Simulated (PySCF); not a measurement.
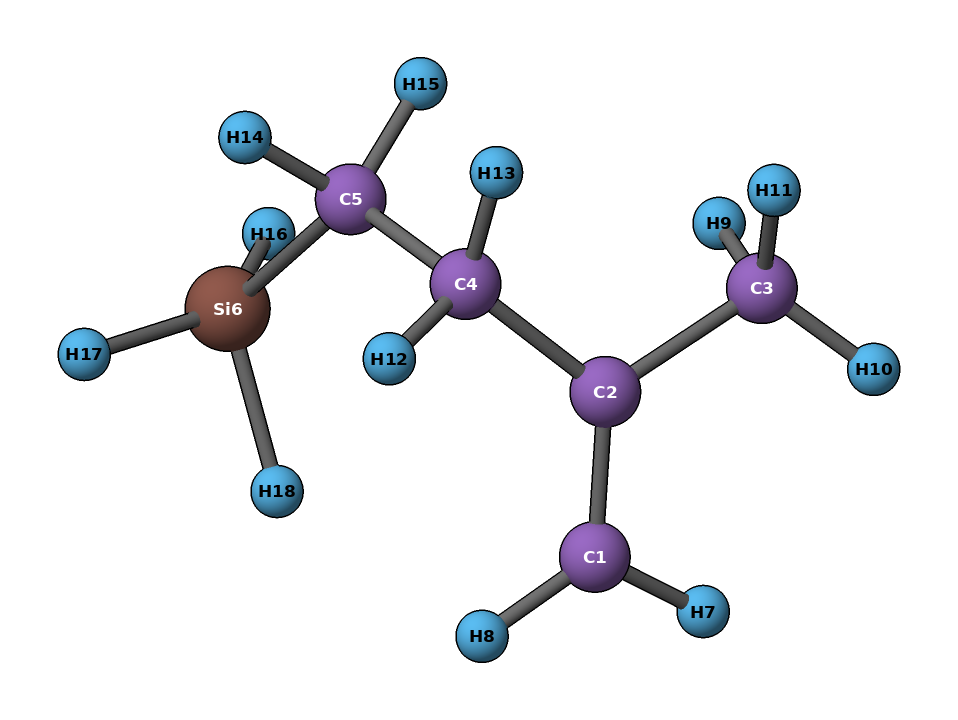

The questions are on isotropic NMR shieldings of the C atoms. Geometry: a frame of a GFN2-xTB molecular-dynamics simulation, not a minimum. Properties computed with GIAO PBE0/pcSseg-1 NMR shielding, non-relativistic, gas phase (PySCF 2.14.0).

> Which C atom is the most shielded (lowest chemical shift)?

C5 (177.9 ppm).

> Which C atom is the least shielded (highest chemical shift)?

C2 (32.9 ppm).

> How wide is the range of C shifts?

145.0 ppm.

Give the isotropic NMR shieldings of the C atoms atom by atom.

```json
{"atom": "C1", "σ (ppm)": "67.1"}
{"atom": "C2", "σ (ppm)": "32.9"}
{"atom": "C3", "σ (ppm)": "151.9"}
{"atom": "C4", "σ (ppm)": "157.4"}
{"atom": "C5", "σ (ppm)": "177.9"}
```

The PBE0/pcSseg-1 NMR shielding run behind this (18 atoms in its input) needed 61 s of wall time on one thread (processor not recorded).
